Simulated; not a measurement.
# Monolayer SiGeH2 (chair type, a generated structure) with one F in place of H in a 2 × 2 cell: simulated STM, part 2 of 3

Aim: relax monolayer SiGeH2 (chair type, a generated structure) with one F in place of H in a 2 × 2 cell, then simulate its STM images at several biases.

DFT PBE+D3(BJ), scalar-relativistic, plane waves, PAW.

### 4 Relaxing the atoms

Contents of input.yaml:

```yaml
crystal:
  lattice:
    - [7.8975555234, 0.0, 0.0]
    - [-3.9487777617, 6.8394837111, 0.0]
    - [0.0, 0.0, 21.7798126863]
  atoms:
    - { symbol: Si, position: [0.1666666667, 0.3333333333, 0.5178927413] }
    - { symbol: Si, position: [0.1666666667, 0.8333333333, 0.5178927413] }
    - { symbol: Si, position: [0.6666666667, 0.3333333333, 0.5178927413] }
    - { symbol: Si, position: [0.6666666667, 0.8333333333, 0.5178927413] }
    - { symbol: Ge, position: [0.3333333333, 0.1666666667, 0.4843102098] }
    - { symbol: Ge, position: [0.3333333333, 0.6666666667, 0.4843102098] }
    - { symbol: Ge, position: [0.8333333333, 0.1666666667, 0.4843102098] }
    - { symbol: Ge, position: [0.8333333333, 0.6666666667, 0.4843102098] }
    - { symbol: H, position: [0.1666666667, 0.3333333333, 0.5867733056] }
    - { symbol: H, position: [0.1666666667, 0.8333333333, 0.5867733056] }
    - { symbol: H, position: [0.6666666667, 0.3333333333, 0.5867733056] }
    - { symbol: F, position: [0.6666666667, 0.8333333333, 0.5867733056], spin: 1.0 }
    - { symbol: H, position: [0.3333333333, 0.1666666667, 0.4132266944] }
    - { symbol: H, position: [0.3333333333, 0.6666666667, 0.4132266944] }
    - { symbol: H, position: [0.8333333333, 0.1666666667, 0.4132266944] }
    - { symbol: H, position: [0.8333333333, 0.6666666667, 0.4132266944] }
basis:
  ecutwfc: 600.0
  fft_grid_basis: typed
kpoints:
  mp_grid: { grid: [6, 6, 1] }
hamiltonian:
  xc: pbe
  dispersion: d3bj
  pseudopotentials: { kind: paw }
scf:
  occupations: { method: gaussian, width: 0.05 }
output:
  forces: true
  eigenvalues: true
  populations: true
efield:
  axis: 3
  dipole_correction: true
  ramp_width: 0.04
magnetization:
  spin_polarized: true
relax:
  adjacent_minimum: "off"
  f_tol: 0.04
  max_steps: 40
```

On the command line:

```
> dft run input.yaml --threads 2 --pin off --max-ram 4423MiB --backend cpu --events-out ev --progress --plain --runs-dir out
```

What it wrote:

```text
Warning: RAYON_NUM_THREADS=2 ignored (pool sized by the plan → 2); use --threads N
Engine: dft, x86_64-unknown-linux-gnu
Pseudopotentials: kind: paw
Pseudopotential: Si, paw, valence charge 4, recommended cutoff 420 eV (normal), Si.paw
Pseudopotential: Ge, paw, valence charge 14, recommended cutoff 420 eV (normal), Ge.paw
Pseudopotential: H, paw, valence charge 1, recommended cutoff 420 eV (normal), H.paw
Pseudopotential: F, paw, valence charge 7, recommended cutoff 420 eV (normal), F.paw
Functional definition: PBE
  parameter kappa = 0.804
  parameter beta = 0.06672455060314922
  exchange = pbe_x(kappa = kappa, mu = beta*pi^2/3)
  correlation = pbe_c(beta = beta)
Crystal: 16 atoms, lattice volume = 1176.441 Å³
Basis set: ecut = 600 eV, 39351 PW (Γ), exchange–correlation on 128×128×360 points (8 copies of the dense FFT grid, shifted against one another)
Bands: 60, of which v1, the nominal top of the filled ones, is band 43 counted from 1 (42 counted from 0)
Symmetry: 6 space group operations
k-points: 7 of 36 (time reversal used)
Non-local potential: Si, projectors of the file, l = 0: 2, l = 1: 2, l = 2: 2
Non-local potential: Ge, projectors of the file, l = 0: 2, l = 1: 2, l = 2: 3, l = 3: 1
Non-local potential: H, projectors of the file, l = 0: 2, l = 1: 1
Non-local potential: F, projectors of the file, l = 0: 2, l = 1: 2, l = 2: 1
PAW form: soft (Blöchl's): semilocal exchange-correlation on the pseudo side does not see the compensation charge
PAW one-centre angular grid: Si, 110 points (default); XC on 64 Gauss nodes
PAW one-centre angular grid: Ge, 590 points (default); XC on 64 Gauss nodes
PAW one-centre angular grid: H, 110 points (default); XC on 64 Gauss nodes
PAW one-centre angular grid: F, 110 points (default); XC on 64 Gauss nodes
Initial density: superposition of atomic densities (neutral atoms: chi_scale 0, normalization atom)
Starting moments: Σ|m| = 1 μB on 1 of 16 sites
Initial wavefunctions: pseudopotential atomic-orbital guess
Functional: x = pbe(κ = 0.804, μ = 0.2195149727645171), c = pbe(β = 0.06672455060314922)
SCF iter   1: F=—  HF=-20645.929624 eV  |F-HF|=—  |Δ(HF+E_count)|=         —  Δρ=2.16e-2 (↑1.43e-2 ↓2.16e-2)  dr2=9.37e0  dr2_m=1.11e0  M=0.000 μB ∫|m|=0.152 μB  β_m=0.30  ethr=3.10e-3  p=0.000 e·Å  D=1.29e-7 V/Å  ΔV_dip=-0.00 eV  dr2_dipole=3.06e-3  V_vac-E_F(+/−)=5.93/5.93 eV  ⟨swp⟩=8.9  Hψ=4349  notcnv=0  defer=13
efield: sawtooth ramp at fractional position 0.9800 (placed from the atoms, in the widest stretch of the axis that holds none; the zero of the levels goes with the place), width 0.0400; the density the first Hamiltonian is built on has a dipole p = 0.000 e·Å; the dipole correction subtracts the counter field D = 1.29e-7 V/Å, which shifts the + side's vacuum level by -0.00 eV against the − side's; the planar-averaged density in the ramp window peaks in size at 9.0e-7 e/Å³
preconditioner: auto → Resta (q_TF=auto, 1.764 Å⁻¹)  ε∞=1.5  [insulator: Δε(μ)=1.909 eV  Ē_g=10.045 eV  σ=0.050 eV  W_gap=1.00  n_scr=108 (ndim 8)  ℏωp=7.2 eV  f_vac=0.708  D(μ)=0.00/eV (n_scr^D=0)  ε∞_Penn≈1.5  vacuum switching on, ρ_ref=7.3e-3 e/Å³]
spin=Collinear: Resta preconditioning applied to the charge; magnetization (m = ρ↑ − ρ↓) channel mixes plain (no charge-response kernel on spin).
SCF iter   2: F=—  HF=-20644.297224 eV  |F-HF|=—  |Δ(HF+E_count)|=    1.63e0  Δρ=1.26e-2 (↑1.09e-2 ↓1.26e-2)  dr2=3.61e0  dr2_m=5.76e-1  M=0.000 μB ∫|m|=0.128 μB  β_m=0.30  ethr=3.10e-3  p=-0.043 e·Å  D=-6.62e-3 V/Å  ΔV_dip=0.14 eV  dr2_dipole=1.30e-5  V_vac-E_F(+/−)=5.55/5.40 eV  ⟨swp⟩=2.6  Hψ=1669  notcnv=0  defer=164  κ⁻¹=1.0e0(r=1)
SCF iter   3: F=—  HF=-20643.411649 eV  |F-HF|=—  |Δ(HF+E_count)|=   8.86e-1  Δρ=7.04e-3 (↑7.04e-3 ↓5.21e-3)  dr2=3.83e-1  dr2_m=3.07e-1  M=0.000 μB ∫|m|=0.108 μB  β_m=0.30  ethr=3.10e-3  p=-0.041 e·Å  D=-6.26e-3 V/Å  ΔV_dip=0.14 eV  dr2_dipole=6.43e-6  V_vac-E_F(+/−)=4.74/4.61 eV  ⟨swp⟩=2.7  Hψ=1278  notcnv=0  defer=162  κ⁻¹=6.4e-2(r=2)
SCF iter   4: F=—  HF=-20643.379877 eV  |F-HF|=—  |Δ(HF+E_count)|=   3.18e-2  Δρ=4.07e-3 (↑3.94e-3 ↓4.07e-3)  dr2=1.79e-2  dr2_m=1.67e-1  M=0.000 μB ∫|m|=0.079 μB  β_m=0.30  ethr=4.45e-4  p=-0.045 e·Å  D=-6.92e-3 V/Å  ΔV_dip=0.15 eV  dr2_dipole=9.45e-5  V_vac-E_F(+/−)=4.31/4.16 eV  ⟨swp⟩=2.9  Hψ=1112  notcnv=0  defer=162  κ⁻¹=1.8e-3(r=3)
SCF iter   5: F=—  HF=-20643.406256 eV  |F-HF|=—  |Δ(HF+E_count)|=   2.64e-2  Δρ=3.04e-3 (↑3.04e-3 ↓2.82e-3)  dr2=3.77e-3  dr2_m=9.12e-2  M=0.000 μB ∫|m|=0.061 μB  β_m=0.30  ethr=2.08e-5  p=-0.058 e·Å  D=-8.90e-3 V/Å  ΔV_dip=0.19 eV  dr2_dipole=4.60e-5  V_vac-E_F(+/−)=4.26/4.07 eV  ⟨swp⟩=2.5  Hψ=1333  notcnv=0  defer=160  κ⁻¹=3.9e-4(r=4)
SCF iter   6: F=—  HF=-20643.419958 eV  |F-HF|=—  |Δ(HF+E_count)|=   1.37e-2  Δρ=2.23e-3 (↑2.08e-3 ↓2.23e-3)  dr2=8.33e-4  dr2_m=5.01e-2  M=0.000 μB ∫|m|=0.047 μB  β_m=0.30  ethr=4.38e-6  p=-0.050 e·Å  D=-7.72e-3 V/Å  ΔV_dip=0.17 eV  dr2_dipole=2.54e-5  V_vac-E_F(+/−)=4.23/4.07 eV  ⟨swp⟩=2.0  Hψ=1103  notcnv=0  defer=160  κ⁻¹=8.9e-5(r=5)
SCF iter   7: F=—  HF=-20643.426846 eV  |F-HF|=—  |Δ(HF+E_count)|=   6.89e-3  Δρ=1.62e-3 (↑1.62e-3 ↓1.58e-3)  dr2=1.52e-4  dr2_m=2.76e-2  M=0.000 μB ∫|m|=0.037 μB  β_m=0.30  ethr=9.69e-7  p=-0.055 e·Å  D=-8.38e-3 V/Å  ΔV_dip=0.18 eV  dr2_dipole=1.64e-6  V_vac-E_F(+/−)=4.24/4.05 eV  ⟨swp⟩=2.4  Hψ=1119  notcnv=0  defer=160
Mixer restart at iter 7: flushing history
spin-set hold released at iteration 7 (site moments contracting): the magnetisation degrees of freedom join the quasi-Newton model from the next iteration; the mixer history was flushed
SCF iter   8: F=—  HF=-20643.430472 eV  |F-HF|=—  |Δ(HF+E_count)|=   3.63e-3  Δρ=1.20e-3 (↑1.20e-3 ↓1.19e-3)  dr2=5.89e-5  dr2_m=1.53e-2  M=0.000 μB ∫|m|=0.028 μB  β_m=0.65  ethr=1.76e-7  p=-0.054 e·Å  D=-8.23e-3 V/Å  ΔV_dip=0.18 eV  dr2_dipole=2.45e-9  V_vac-E_F(+/−)=4.24/4.06 eV  ⟨swp⟩=2.5  Hψ=1340  notcnv=0  defer=160
density mixer auto → msr1: gapped (density of states about μ 0.02 of a free-electron gas's, 108 screened modes)
SCF iter   9: F=—  HF=-20643.434982 eV  |F-HF|=—  |Δ(HF+E_count)|=   4.51e-3  Δρ=9.09e-5 (↑9.09e-5 ↓4.40e-5)  dr2=2.23e-4  dr2_m=2.03e-5  M=0.000 μB ∫|m|=0.003 μB  β_m=0.55  ethr=4.65e-8  p=-0.057 e·Å  D=-8.77e-3 V/Å  ΔV_dip=0.19 eV  dr2_dipole=2.79e-5  V_vac-E_F(+/−)=4.24/4.05 eV  ⟨swp⟩=19.7  Hψ=6505  notcnv=0
iter 10 did not close the SCF: its close was put off for a magnetic moment that had not settled (scf_convergence_deferred on its scf_iter line)
SCF iter  10: F=-20643.434939 eV  HF=-20643.434942 eV  |F-HF|=2.60e-6  |Δ(HF+E_count)|=   4.04e-5  Δρ=3.68e-5 (↑2.95e-5 ↓3.68e-5)  dr2=1.54e-5  dr2_m=1.09e-5  M=0.000 μB ∫|m|=0.002 μB  β_m=0.59  ethr=4.65e-8  p=-0.052 e·Å  D=-8.03e-3 V/Å  ΔV_dip=0.17 eV  dr2_dipole=2.55e-6  V_vac-E_F(+/−)=4.24/4.06 eV  ⟨swp⟩=9.1  Hψ=4439  notcnv=0
iter 11 did not close the SCF: its close was put off for a magnetic moment that had not settled (scf_convergence_deferred on its scf_iter line)
SCF iter  11: F=-20643.434953 eV  HF=-20643.434951 eV  |F-HF|=2.49e-6  |Δ(HF+E_count)|=   9.28e-6  Δρ=1.89e-5 (↑1.33e-5 ↓1.89e-5)  dr2=7.07e-7  dr2_m=2.62e-6  M=0.000 μB ∫|m|=0.001 μB  β_m=0.76  ethr=1.79e-8  p=-0.053 e·Å  D=-8.21e-3 V/Å  ΔV_dip=0.18 eV  dr2_dipole=9.11e-9  V_vac-E_F(+/−)=4.24/4.06 eV  ⟨swp⟩=6.6  Hψ=3416  notcnv=0
iter 12 did not close the SCF: its close was put off for a magnetic moment that had not settled (scf_convergence_deferred on its scf_iter line)
SCF iter  12: F=-20643.434952 eV  HF=-20643.434955 eV  |F-HF|=2.61e-6  |Δ(HF+E_count)|=   4.14e-6  Δρ=1.13e-5 (↑1.13e-5 ↓6.24e-6)  dr2=2.85e-6  dr2_m=1.52e-7  M=0.000 μB ∫|m|=0.000 μB  β_m=0.60  ethr=8.22e-10  p=-0.053 e·Å  D=-8.15e-3 V/Å  ΔV_dip=0.18 eV  dr2_dipole=1.68e-7  V_vac-E_F(+/−)=4.24/4.06 eV  ⟨swp⟩=4.8  Hψ=3141  notcnv=0
SCF iter  13: F=-20643.434954 eV  HF=-20643.434954 eV  |F-HF|=6.19e-9  |Δ(HF+E_count)|=   6.41e-7  Δρ=7.31e-7 (↑7.31e-7 ↓5.19e-7)  dr2=1.03e-8  dr2_m=1.90e-9  M=0.000 μB ∫|m|=0.000 μB  ethr=8.22e-10  p=-0.053 e·Å  D=-8.20e-3 V/Å  ΔV_dip=0.18 eV  dr2_dipole=5.87e-10  V_vac-E_F(+/−)=4.24/4.06 eV  ⟨swp⟩=3.6  Hψ=2823  notcnv=0
WARN: the starting moments were not kept: the SCF closed with an absolute magnetisation of 6.2e-5 μB, where they sum to 1 μB in size (1 site). That is at most 0.1 of that sum. Measured as dr2_m measures the in/out step, that magnetisation stands 2.9e-10 eV from none, at or under the dr2_threshold of 4.0e-5 eV: it is no larger than a step whose dr2_m would equal this threshold. The system may hold no moment; this SCF shows only that its start led to no more than that. To try another start: raise the starting moments (crystal.atoms[].spin, magnetization.per_species, magnetization.initial_magnetization, or on a non-collinear deck that types none of these the spinor_matrix: blocks that start its atoms; where the total moment is fixed, keep their sum and leave initial_magnetization as it is; typed ones take the place of any that the run laid by itself, positive ones on a crystal's lanthanoids without a Hubbard term where scf.initial_density.shell_occupations: [] is typed) or, if the notice of its spin-set hold's release reads "site moments contracting" or "site moments show no strong build", lengthen the hold (scf.mixing.spin_hold: { on: { confirm: 4 } }). Each may lead to a state that holds a moment. A second SCF, from the converged charge density, with the starting moments and any scf.initial_density.shell_occupations laid on it anew, would have followed, and was not run: the deck does not ask for one (magnetization.retry_lost_moments is false, the default). To let it run, set magnetization.retry_lost_moments: true and run the deck again, where that key's refused combinations let it; where memory then withholds it, that run's warning says so.
SCF 1 converged in 13 iterations: F = -20643.434954 eV  dr2 = 1.03e-8
relax step   1: F+E_penalty+E_count = -20643.43495437 eV  Δ(F+E_penalty+E_count) = +0.000e0 eV  max|allowed force component| = 5.241e0 eV/Å  Δτ_max = 0.0000 Å  (13 SCF iters, dr2 threshold 4.00e-5 eV, accepted)
[... 19 lines left out ...]
relax step   2: F+E_penalty+E_count = -20643.61617872 eV  Δ(F+E_penalty+E_count) = -1.812e-1 eV  max|allowed force component| = 3.085e0 eV/Å  Δτ_max = 0.0667 Å  (7 SCF iters, dr2 threshold 1.00e-4 eV, accepted)
[... 15 lines left out ...]
relax step   3: F+E_penalty+E_count = -20643.72741160 eV  Δ(F+E_penalty+E_count) = -1.112e-1 eV  max|allowed force component| = 5.844e-1 eV/Å  Δτ_max = 0.0581 Å  (7 SCF iters, dr2 threshold 1.00e-4 eV, accepted)
[... 16 lines left out ...]
relax step   4: F+E_penalty+E_count = -20643.73752475 eV  Δ(F+E_penalty+E_count) = -1.011e-2 eV  max|allowed force component| = 4.753e-2 eV/Å  Δτ_max = 0.0511 Å  (8 SCF iters, dr2 threshold 2.13e-5 eV, accepted)
[... 18 lines left out ...]
relax step   5: F+E_penalty+E_count = -20643.73912735 eV  Δ(F+E_penalty+E_count) = -1.603e-3 eV  max|allowed force component| = 2.879e-2 eV/Å  Δτ_max = 0.0129 Å  (9 SCF iters, accepted)
SCF converged after 9 iterations
Stability not checked: this state was not tested for a lower state beside it, because the mixer in use, unlike msr1, does not test its closes by its own steps (another_mixer; see scf.mixing.algorithm and scf.lower_state_search)
Magnetization: 0.0000 μB (43.0000 up, 43.0000 down)
Absolute magnetization: 0.0000 μB (∫|ρ↑−ρ↓|, with the PAW one-centre terms)
Spin contamination: 0.0000 ħ² per cell (⟨S²⟩ above its minimum at these occupations)
Per-site moments (μB) at R_I (Å): [(-6.375026242511785e-9, 0.6180385065074239), (-6.375026237032972e-9, 0.6180385065074239), (-6.3750262486633995e-9, 0.6180385065074239), (3.4711056567957035e-8, 0.6734179159244479), (3.80240372900115e-9, 0.6385424473184806), (1.9379207516188637e-9, 0.6389610718381316), (1.9379206022689933e-9, 0.6389610718381316), (1.9379206546442846e-9, 0.6389610718381316), (3.11858452567188e-8, 0.6180385065074239), (3.1185845260892016e-8, 0.6180385065074239), (3.11858452490949e-8, 0.6180385065074239), (-6.928557028517339e-8, 0.6734179159244479), (-2.5917448194078072e-8, 0.6385424473184806), (-9.624294756915851e-8, 0.6389610718381316), (-9.624294756003192e-8, 0.6389610718381316), (-9.624294758235932e-8, 0.6389610718381316)]
Free energy (F): -20643.739127 eV
Harris-Foulkes:  -20643.739127 eV  (|F-HF|=1.53e-10)
Internal energy: -20643.739127 eV  (E = F + TS)
E sigma→0 (E₀):  -20643.739127 eV
Fermi energy:    -2.331181 eV
Dipole field:    D = -0.019316 V/Å  (p = -0.125580 e·Å, saw-weighted, corrected)
Work function:   Φ+ = 4.4822 eV   Φ− = 4.0615 eV
Levels:          The Fermi level and band energies are counted from a zero that moves with the ramp; work functions are not
--- Per-component energies (eV) ---
  E_band       = -1487.233978
  E_kinetic    = 905.165034
  E_local      = -44421.215095  (includes V_loc(G=0)·N_el)
  E_nonlocal   = 1866.623837
  E_hartree    = 21063.974340
  E_xc         = -662.171252
  E_vxc        = -623.916236  (∫ρ·V_xc dr)
  E_paw        = -10339.801473  (= ΣΔE_a)
  E_vpaw       = -1341.818914  (= ΣTr[D̂ρ^β])
  E_aug_tail   = 0.000298  (compensation charges beyond the density's cutoff)
  E_efield     = 0.001213  (sawtooth field / dipole correction)
  E_vefield    = -0.021598  (∫n·V_field dr)
  E_ewald      = 10945.097022
  E_disp       = -1.413052  (pairwise vdW)
  E_smearing   = -0.000000  (= −TS)
  E_closure    = 0.000000  (closes the sum)
  Σ components = -20643.739127   (vs F -20643.739127, Δ=0.00e0)
--- Forces (eV/Å), atoms counted from 1 ---
  atom   1  Si     0.00339458    -0.00195986     0.01202780
  atom   2  Si     0.00000000     0.00391972     0.01202780
  atom   3  Si    -0.00339458    -0.00195986     0.01202780
  atom   4  Si     0.00000000     0.00000000    -0.02879208
  atom   5  Ge     0.00000000    -0.00000000    -0.01211298
  atom   6  Ge     0.00481249     0.00277849    -0.00369677
  atom   7  Ge     0.00000000    -0.00555699    -0.00369677
  atom   8  Ge    -0.00481249     0.00277849    -0.00369677
  atom   9  H     -0.00107093     0.00061830    -0.00087735
  atom  10  H     -0.00000000    -0.00123660    -0.00087735
  atom  11  H      0.00107093     0.00061830    -0.00087735
  atom  12  F     -0.00000000     0.00000000     0.00299537
  atom  13  H     -0.00000000    -0.00000000    -0.00299978
  atom  14  H     -0.00627221    -0.00362126     0.00618126
  atom  15  H      0.00000000     0.00724253     0.00618126
  atom  16  H      0.00627221    -0.00362126     0.00618126
  max |Σ_I F_I| component: 4.67e-6 eV/Å
--- Band table (eV; the first three rows and the last of 14) ---
  k-point 0 ↑: bands = ["-27.7202", "-26.9018", "-26.8938", "-26.8938", "-26.8914", "-26.8867", "-26.8867", "-26.8768", "-26.8768", "-26.8763", "-26.8709", "-26.8709", "-26.8686", "-26.8530", "-26.8530", "-26.8400", "-26.8392", "-26.8392", "-26.8377", "-26.8377", "-26.8374", "-14.0808", "-12.2407", "-12.2280", "-12.2280", "-10.9407", "-10.5028", "-10.5028", "-9.5262", "-8.5877", "-8.5877", "-8.1311", "-6.7794", "-6.7794", "-6.4809", "-5.9790", "-5.9790", "-5.8338", "-4.7675", "-4.6533", "-4.6533", "-3.2271", "-3.2271", "-1.4362", "-1.1385", "-1.1197", "-1.1197", "0.0310", "0.6276", "0.6759", "0.6759", "0.9037", "0.9037", "0.9414", "1.5550", "1.5550", "1.6815", "2.1370", "2.4114", "3.2164"]
[... 3 lines left out ...]
--- Relaxed structure (5 steps of the walk, 5 accepted, 0 SCFs on fresh bases) ---
  F+E_penalty+E_count = -20643.73912735 eV   max|allowed force component| = 2.879e-2 eV/Å
  atoms:
    - { symbol: Si, position: [0.16696016412998538, 0.33303983587001457, 0.5174154928272472] }
    - { symbol: Si, position: [0.16696016412998532, 0.8339203282599708, 0.5174154928272472] }
    - { symbol: Si, position: [0.6660796717400294, 0.33303983587001457, 0.5174154928272472] }
    - { symbol: Si, position: [0.6666666666666666, 0.8333333333333333, 0.5175462833988318] }
    - { symbol: Ge, position: [0.3333333333333334, 0.16666666666666666, 0.48344207905366837] }
    - { symbol: Ge, position: [0.33266606412349164, 0.6663330320617458, 0.4842293137972597] }
    - { symbol: Ge, position: [0.8336669679382542, 0.16733393587650836, 0.4842293137972597] }
    - { symbol: Ge, position: [0.8336669679382542, 0.6663330320617458, 0.4842293137972597] }
    - { symbol: H, position: [0.16722577364297056, 0.33277422635702936, 0.5862072121866612] }
    - { symbol: H, position: [0.16722577364297053, 0.8344515472859412, 0.5862072121866612] }
    - { symbol: H, position: [0.6655484527140588, 0.33277422635702936, 0.5862072121866612] }
    - { symbol: F, position: [0.6666666666666666, 0.8333333333333333, 0.5925023128442026] }
    - { symbol: H, position: [0.3333333333333334, 0.16666666666666666, 0.41236792829006885] }
    - { symbol: H, position: [0.3385264424358557, 0.6692632212179278, 0.41313238145990805] }
    - { symbol: H, position: [0.8307367787820722, 0.16147355756414425, 0.41313238145990805] }
    - { symbol: H, position: [0.8307367787820721, 0.6692632212179278, 0.41313238145990805] }
--- Löwdin populations: 16 sites ---
  site symbol       q [e]    m [muB]
     0     Si      3.8141    -0.0000
     1     Si      3.8141    -0.0000
     2     Si      3.8141    -0.0000
     3     Si      3.2893     0.0000
     4     Ge     13.9675     0.0000
     5     Ge     14.0056     0.0000
     6     Ge     14.0056     0.0000
     7     Ge     14.0056     0.0000
     8      H      1.0384     0.0000
     9      H      1.0384     0.0000
    10      H      1.0384     0.0000
    11      F      7.4639     0.0000
    12      H      1.0262    -0.0000
    13      H      1.0220    -0.0000
    14      H      1.0220    -0.0000
    15      H      1.0220    -0.0000
  spilling = 0.007124 (of n_electrons = 86.000000)
```

Wall time 3.6 min (2 threads of AMD EPYC 9R45 (Zen 5), shared host); peak memory 3 GiB.

The steps of the relaxation:

| step | energy from step 1 (eV/cell) | largest force component (eV/Å) |
| --- | --- | --- |
| 1 | 0.0000 | 5.2409 |
| 2 | -0.1812 | 3.0853 |
| 3 | -0.2925 | 0.5844 |
| 4 | -0.3026 | 0.0475 |
| 5 | -0.3042 | 0.0288 |

Step 1 is the start.

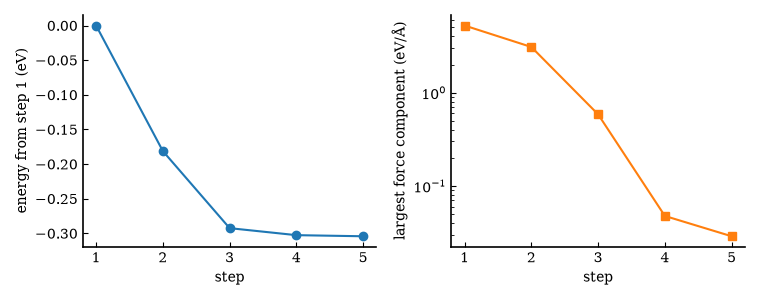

Energy and largest force along the relaxation.

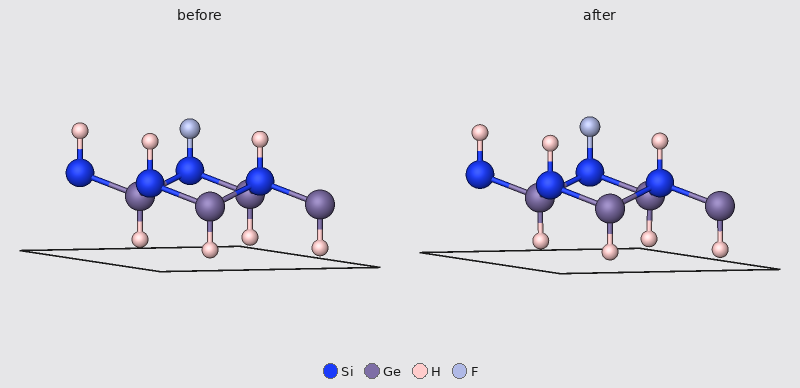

Before and after, at one scale.

Read from this run: gap on the mesh 1.79 eV; dipole along +c -0.126 e·Å per cell.

(Continued in part 3 of 3.)
